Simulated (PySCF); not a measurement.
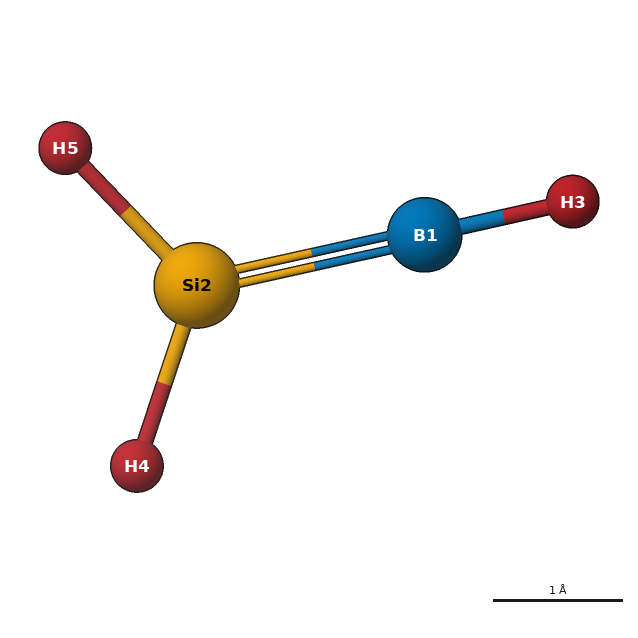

Orthographic view with a scale bar. The computed structure is the end point of a PBE0-D4/def2-TZVP optimisation. No frequency run is at hand to confirm it as a minimum.

Write Cartesian coordinates in Å in the frame of the picture: x to the right, y up, z towards the viewer, origin at the mean of the atomic positions.

```xyz
5
BH3Si
B    1.13   0.25   0.09
Si  -0.64  -0.14  -0.09
H    2.28   0.51   0.14
H   -1.11  -1.54  -0.11
H   -1.66   0.92  -0.04
```

The PBE0-D4/def2-TZVP relaxation behind this (5 atoms in its input) needed 24 s of wall time on 2 threads of Intel Xeon 6975P-C. The host was shared with other jobs, which can slow a run.
